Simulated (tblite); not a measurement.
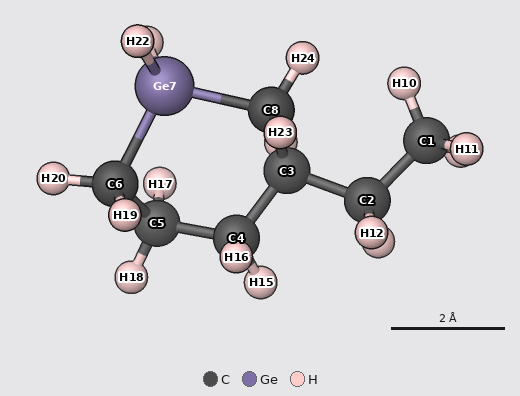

Fig. 1: The starting structure (ball-and-stick view, seen at an oblique angle; atoms are numbered from 1 in the order of the input). Sticks mark near contacts. Bond lengths as drawn: C–C 1.50 to 1.53 Å, C–Ge 1.94 to 1.95 Å, C–H 1.08 to 1.13 Å and Ge–H 1.54 to 1.57 Å.

# Geometry relaxation of C$_{7}$H$_{16}$Ge (part 1 of 3)

- system: C$_{7}$H$_{16}$Ge
- method: GFN2-xTB geometry optimisation, gas phase (tblite 0.8.0)

It belongs to a series of runs on one base structure; here: constitutional isomer.

### Log
```
step      E/eV     max force
  0    -681.57066    2.009
  1    -681.78760    0.830
  2    -681.86501    0.522
  3    -681.92494    0.554
  4    -681.95722    0.434
  5    -681.98159    0.337
  6    -682.00154    0.314
  7    -682.01785    0.230
  8    -682.02973    0.202
  9    -682.03854    0.180
 10    -682.04613    0.201
 11    -682.05346    0.197
 12    -682.06027    0.185
 13    -682.06555    0.158
 14    -682.06909    0.115
 15    -682.07184    0.096
 16    -682.07465    0.123
 17    -682.07758    0.112
 18    -682.08021    0.095
 19    -682.08244    0.102
 20    -682.08475    0.098
 21    -682.08760    0.134
 22    -682.09070    0.124
 23    -682.09336    0.099
 24    -682.09540    0.097
 25    -682.09714    0.082
 26    -682.09880    0.086
 27    -682.10011    0.085
 28    -682.10100    0.055
 29    -682.10176    0.058
 30    -682.10268    0.077
 31    -682.10387    0.104
 32    -682.10519    0.108
 33    -682.10642    0.071
 34    -682.10750    0.070
 35    -682.10858    0.071
 36    -682.10974    0.089
 37    -682.11099    0.078
 38    -682.11231    0.086
 39    -682.11377    0.103
 40    -682.11547    0.113
 41    -682.11746    0.122
 42    -682.11962    0.109
 43    -682.12185    0.142
 44    -682.12423    0.144
 45    -682.12702    0.124
 46    -682.13048    0.129
 47    -682.13467    0.147
 48    -682.13942    0.162
 49    -682.14466    0.150
 50    -682.15033    0.161
 51    -682.15056    0.342
 52    -682.15606    0.260
 53    -682.16191    0.120
 54    -682.16466    0.101
 55    -682.16861    0.126
 56    -682.17131    0.151
 57    -682.17556    0.146
 58    -682.17927    0.137
 59    -682.18211    0.138
 60    -682.18512    0.137
 61    -682.18786    0.110
 62    -682.19028    0.083
 63    -682.19158    0.073
 64    -682.19312    0.086
 65    -682.19440    0.069
 66    -682.19553    0.064
 67    -682.19642    0.066
 68    -682.19712    0.080
 69    -682.19768    0.067
 70    -682.19821    0.052
 71    -682.19879    0.048
 72    -682.19942    0.075
 73    -682.20006    0.090
 74    -682.20074    0.068
 75    -682.20141    0.051
 76    -682.20204    0.053
 77    -682.20264    0.075
 78    -682.20325    0.077
 79    -682.20392    0.051
 80    -682.20462    0.062
 81    -682.20530    0.074
 82    -682.20591    0.071
 83    -682.20658    0.070
 84    -682.20743    0.095
 85    -682.20861    0.109
 86    -682.20975    0.084
 87    -682.21069    0.056
 88    -682.21136    0.057
 89    -682.21194    0.055
 90    -682.21259    0.057
 91    -682.21325    0.042
 92    -682.21370    0.066
 93    -682.21404    0.042
 94    -682.21433    0.041
 95    -682.21485    0.044
 96    -682.21521    0.046
 97    -682.21584    0.055
 98    -682.21637    0.054
 99    -682.21693    0.050
100    -682.21746    0.056
101    -682.21796    0.047
102    -682.21835    0.041
103    -682.21858    0.040
104    -682.21882    0.031
105    -682.21900    0.030
106    -682.21922    0.022
107    -682.21932    0.022
108    -682.21948    0.028
109    -682.21962    0.034
110    -682.21981    0.037
111    -682.22000    0.035
112    -682.22023    0.033
113    -682.22049    0.036
114    -682.22081    0.038
115    -682.22114    0.033
116    -682.22142    0.030
117    -682.22163    0.029
118    -682.22179    0.027
119    -682.22193    0.027
120    -682.22204    0.020
121    -682.22213    0.018
122    -682.22220    0.019
123    -682.22226    0.016
124    -682.22232    0.011
125    -682.22236    0.012
126    -682.22240    0.014
127    -682.22245    0.014
128    -682.22254    0.019
129    -682.22265    0.024
130    -682.22279    0.026
131    -682.22290    0.024
132    -682.22299    0.022
133    -682.22307    0.020
134    -682.22316    0.023
135    -682.22325    0.020
136    -682.22334    0.021
137    -682.22341    0.020
138    -682.22347    0.018
139    -682.22354    0.013
140    -682.22360    0.015
141    -682.22364    0.012
142    -682.22367    0.012
143    -682.22370    0.011
144    -682.22372    0.013
145    -682.22375    0.013
146    -682.22377    0.009
```

### Trajectory as extended XYZ (Å, eV, eV/Å), 20 of the 147 frames kept, from step=0 to step=146
```
24
Properties=species:S:1:pos:R:3:forces:R:3 step=0 energy=-681.57066
C    -3.0044    0.2748    0.1166   -2.0000  -0.1850   0.0150
C    -1.8846   -0.6681   -0.1952    0.1370  -1.4690   1.1350
C    -0.5161   -0.1680    0.2696   -0.9400   0.8050  -0.4370
C     0.4602   -1.2362   -0.1308   -0.1270  -1.0620   1.3700
C     1.8039   -1.0788    0.5492    0.2100   0.2360  -0.0530
C     2.5950   -0.0630   -0.2586    0.9290  -0.1280  -0.1300
Ge    1.6329    1.6135   -0.0141    0.7970   0.9020   0.6400
C    -0.2148    1.1663   -0.4004    0.5140   0.0990  -0.7440
H    -3.6723   -0.1851    0.8946    0.4910   0.5590  -0.6120
H    -2.6762    1.2372    0.5156   -0.2170  -0.1920  -0.4440
H    -3.6266    0.3511   -0.8080    0.3320   0.5770   0.8820
H    -1.8434   -0.9519   -1.2550    0.0360   0.2400   0.2540
H    -2.1068   -1.6135    0.3896    0.3760   0.6080  -0.7530
H    -0.5234    0.0374    1.3568   -0.0170  -0.4740  -0.2870
H     0.0238   -2.1926    0.2359    0.2120   0.2820  -0.4860
H     0.5709   -1.2596   -1.2028   -0.0220  -0.1580  -0.3140
H     1.6357   -0.6469    1.5562    0.2250  -0.5780  -0.2410
H     2.2860   -2.0633    0.6138    0.1490   0.3370   0.1120
H     2.5369   -0.3277   -1.3345    0.4960   0.0110   0.5690
H     3.6579    0.0042    0.0846   -0.7390  -0.1800  -0.4760
H     1.7835    1.9854    1.5055   -0.0190   0.0560  -0.7240
H     2.1650    2.7404   -0.9157   -0.1010  -0.1350   0.3360
H    -0.2601    1.0722   -1.5094   -0.4090   0.0950   0.6240
H    -0.8347    1.9920   -0.0558   -0.3120  -0.2450  -0.2360
24
Properties=species:S:1:pos:R:3:forces:R:3 step=8 energy=-682.02973
C    -3.0930    0.2603    0.1239    0.0140   0.0520   0.0070
C    -1.9198   -0.6865   -0.1638   -0.1720   0.0260  -0.0450
C    -0.5412   -0.1628    0.2559   -0.1580  -0.0260  -0.0320
C     0.4566   -1.2686   -0.0924    0.0520   0.0050   0.0350
C     1.8250   -1.0722    0.5471    0.1520  -0.0260  -0.0350
C     2.6360   -0.0527   -0.2503    0.0570  -0.0230   0.0080
Ge    1.6794    1.6487   -0.0092    0.0770   0.1100   0.1090
C    -0.1857    1.1639   -0.4182   -0.0440  -0.0220  -0.0330
H    -3.7416   -0.1445    0.9031    0.0750   0.0990  -0.1510
H    -2.7233    1.2274    0.4564   -0.0700  -0.0320   0.1090
H    -3.6892    0.4493   -0.7701    0.0200  -0.1580   0.1250
H    -1.8691   -0.9138   -1.2317   -0.0840   0.0470  -0.0120
H    -2.0710   -1.6393    0.3553   -0.1250   0.1080  -0.0660
H    -0.5413   -0.0147    1.3432    0.0160   0.0050  -0.0210
H     0.0331   -2.2262    0.2199    0.0650  -0.0090   0.1000
H     0.5625   -1.3084   -1.1799    0.0440  -0.0320   0.0070
H     1.6935   -0.7258    1.5802    0.0390  -0.0150  -0.0970
H     2.3559   -2.0239    0.6027    0.0340  -0.0900  -0.0990
H     2.6376   -0.3336   -1.3062    0.0100  -0.0140   0.0420
H     3.6800   -0.0339    0.0623   -0.0460   0.0450   0.1290
H     1.8014    2.0540    1.4481    0.0070   0.0610  -0.1690
H     2.1813    2.7871   -0.8641   -0.0010   0.0210   0.0460
H    -0.3088    1.0839   -1.5000    0.0380  -0.1300  -0.0390
H    -0.8698    1.9522   -0.1046    0.0030  -0.0030   0.0800
24
Properties=species:S:1:pos:R:3:forces:R:3 step=15 energy=-682.07184
C    -3.1107    0.2779    0.1311   -0.0270   0.0020   0.0290
C    -1.9441   -0.6729   -0.1756   -0.0580  -0.0060  -0.0030
C    -0.5487   -0.1772    0.2475   -0.0660  -0.0360   0.0340
C     0.4653   -1.2799   -0.0827    0.0200  -0.0390  -0.0010
C     1.8497   -1.0848    0.5311    0.0310   0.0240   0.0350
C     2.6571   -0.0451   -0.2390    0.0230  -0.0300  -0.0090
Ge    1.6850    1.6552   -0.0198   -0.0110   0.0360   0.0580
C    -0.1830    1.1485   -0.4246   -0.0390  -0.0640  -0.0170
H    -3.7642   -0.1252    0.9024    0.0790  -0.0340   0.0140
H    -2.7557    1.2430    0.4821   -0.0200   0.0030  -0.0420
H    -3.7221    0.4388   -0.7554    0.0620   0.0480   0.0470
H    -1.9196   -0.8806   -1.2480    0.0340   0.0350  -0.0100
H    -2.1290   -1.6273    0.3264    0.0330   0.0360  -0.0430
H    -0.5542   -0.0278    1.3324    0.0090   0.0090   0.0670
H     0.0653   -2.2358    0.2629   -0.0410  -0.0060   0.0310
H     0.5731   -1.3426   -1.1670   -0.0360  -0.0470  -0.0690
H     1.7388   -0.7598    1.5687    0.0030  -0.0320   0.0660
H     2.3854   -2.0395    0.5474   -0.0460   0.0150  -0.0660
H     2.6855   -0.3327   -1.2912    0.0650   0.0480  -0.0200
H     3.6877   -0.0178    0.1160   -0.0390   0.0600   0.0330
H     1.8133    2.1170    1.4100   -0.0240  -0.0140   0.0180
H     2.1889    2.8152   -0.8398   -0.0120  -0.0280  -0.0910
H    -0.3046    1.0418   -1.5048    0.0310   0.0220  -0.0180
H    -0.8708    1.9315   -0.1027    0.0290  -0.0020  -0.0420
24
Properties=species:S:1:pos:R:3:forces:R:3 step=23 energy=-682.09336
C    -3.1085    0.2918    0.1482   -0.0700  -0.0100   0.0220
C    -1.9537   -0.6597   -0.1890    0.0350   0.0090  -0.0010
C    -0.5579   -0.1881    0.2522    0.0660   0.0110  -0.0100
C     0.4540   -1.2957   -0.0692    0.0860  -0.0430  -0.0200
C     1.8553   -1.0948    0.5134    0.0360  -0.0080   0.0220
C     2.6640   -0.0223   -0.2182    0.0050  -0.0810   0.0230
Ge    1.6719    1.6653   -0.0158   -0.0040  -0.0180  -0.0080
C    -0.1816    1.1281   -0.4326    0.0120   0.0190  -0.0020
H    -3.7347   -0.1318    0.9280   -0.0160   0.0240   0.0660
H    -2.7666    1.2639    0.4927    0.0820  -0.0480   0.0090
H    -3.7378    0.4609   -0.7222   -0.0070  -0.0150  -0.0060
H    -1.9219   -0.8224   -1.2686    0.0110  -0.0030  -0.0150
H    -2.1502   -1.6302    0.2773    0.0260   0.0500  -0.0630
H    -0.5617   -0.0412    1.3391   -0.0260   0.0510  -0.0040
H     0.0624   -2.2446    0.3092   -0.0150   0.0400   0.0410
H     0.5412   -1.3981   -1.1522   -0.0210   0.0250  -0.0930
H     1.7695   -0.8190    1.5690   -0.0130  -0.0200   0.0000
H     2.3867   -2.0515    0.4703    0.0040   0.0390  -0.0110
H     2.7632   -0.2907   -1.2725   -0.0330   0.0240   0.0340
H     3.6755    0.0362    0.1884   -0.0600  -0.0360   0.0250
H     1.7962    2.1475    1.4080   -0.0160   0.0260  -0.0260
H     2.1673    2.7874   -0.8957   -0.0200  -0.0140   0.0120
H    -0.2734    1.0103   -1.5166   -0.0160  -0.0050   0.0570
H    -0.8711    1.9183   -0.1358   -0.0450  -0.0170  -0.0520
24
Properties=species:S:1:pos:R:3:forces:R:3 step=31 energy=-682.10387
C    -3.1014    0.2897    0.1676   -0.0350   0.0230   0.0130
C    -1.9499   -0.6500   -0.2043    0.0300  -0.0340   0.0190
C    -0.5567   -0.1846    0.2490    0.0600  -0.0110  -0.0160
C     0.4503   -1.2981   -0.0705    0.0770  -0.0600   0.0350
C     1.8558   -1.1098    0.5054    0.0280   0.0190   0.0270
C     2.6616   -0.0168   -0.1944    0.0110  -0.0520   0.0200
Ge    1.6624    1.6682   -0.0130   -0.0190   0.0050  -0.0080
C    -0.1820    1.1255   -0.4416   -0.0090   0.0140  -0.0460
H    -3.7108   -0.1237    0.9674    0.0410  -0.0230   0.0190
H    -2.7354    1.2551    0.5022    0.0110   0.0340   0.0170
H    -3.7490    0.4625   -0.6880   -0.0320  -0.0080   0.0070
H    -1.9140   -0.7777   -1.2889   -0.0230   0.0060  -0.0020
H    -2.1413   -1.6341    0.2287   -0.0070  -0.0190  -0.0270
H    -0.5662   -0.0275    1.3348   -0.0160  -0.0030  -0.0120
H     0.0566   -2.2327    0.3372   -0.0360  -0.0340  -0.0270
H     0.5200   -1.4164   -1.1552    0.0050   0.0230   0.0000
H     1.7726   -0.8676    1.5698   -0.0100  -0.0060  -0.0140
H     2.3997   -2.0593    0.4316   -0.0790   0.0440  -0.0070
H     2.7854   -0.2674   -1.2508   -0.0040   0.0010   0.0490
H     3.6591    0.0396    0.2448   -0.0230  -0.0030  -0.0370
H     1.7754    2.1836    1.3971   -0.0100   0.0340   0.0040
H     2.1482    2.7661   -0.9228    0.0190   0.0220   0.0100
H    -0.2587    0.9886   -1.5231    0.0110  -0.0020  -0.0160
H    -0.8935    1.9065   -0.1756    0.0090   0.0280  -0.0070
24
Properties=species:S:1:pos:R:3:forces:R:3 step=38 energy=-682.11231
C    -3.0843    0.2873    0.1994   -0.0430  -0.0060   0.0230
C    -1.9455   -0.6443   -0.2214   -0.0050  -0.0180  -0.0350
C    -0.5527   -0.1856    0.2329   -0.0110   0.0390  -0.0100
C     0.4485   -1.3071   -0.0692   -0.0100   0.0360  -0.0040
C     1.8483   -1.1225    0.5169   -0.0220  -0.0020  -0.0190
C     2.6530   -0.0139   -0.1582    0.0170  -0.0440  -0.0040
Ge    1.6533    1.6790   -0.0113   -0.0150  -0.0180  -0.0350
C    -0.1804    1.1201   -0.4730    0.0320   0.0040  -0.0040
H    -3.6466   -0.1320    1.0285   -0.0060  -0.0110   0.0490
H    -2.7061    1.2550    0.5154   -0.0250   0.0190  -0.0100
H    -3.7724    0.4501   -0.6264   -0.0350   0.0000   0.0350
H    -1.9251   -0.7283   -1.3088    0.0020   0.0180  -0.0840
H    -2.1356   -1.6486    0.1632   -0.0100   0.0100   0.0470
H    -0.5713   -0.0113    1.3155    0.0090  -0.0230   0.0070
H     0.0399   -2.2404    0.3328    0.0250   0.0350  -0.0450
H     0.5254   -1.4183   -1.1545    0.0260  -0.0250   0.0050
H     1.7653   -0.9127    1.5880   -0.0060  -0.0140  -0.0350
H     2.3824   -2.0715    0.4023    0.0310   0.0280   0.0750
H     2.7905   -0.2589   -1.2130   -0.0200   0.0080  -0.0200
H     3.6481    0.0366    0.2835    0.0000   0.0340   0.0290
H     1.7410    2.2506    1.3790   -0.0210  -0.0190   0.0250
H     2.1520    2.7652   -0.9308    0.0290  -0.0170  -0.0070
H    -0.2394    0.9688   -1.5548    0.0290  -0.0010   0.0300
H    -0.9002    1.9026   -0.2286    0.0300  -0.0320  -0.0140
```

The GFN2-xTB geometry optimisation behind this (24 atoms in its input) took 1.3 s on one thread of Arm Neoverse V1, with a peak memory of 0.18 GiB. The host was shared with other jobs.
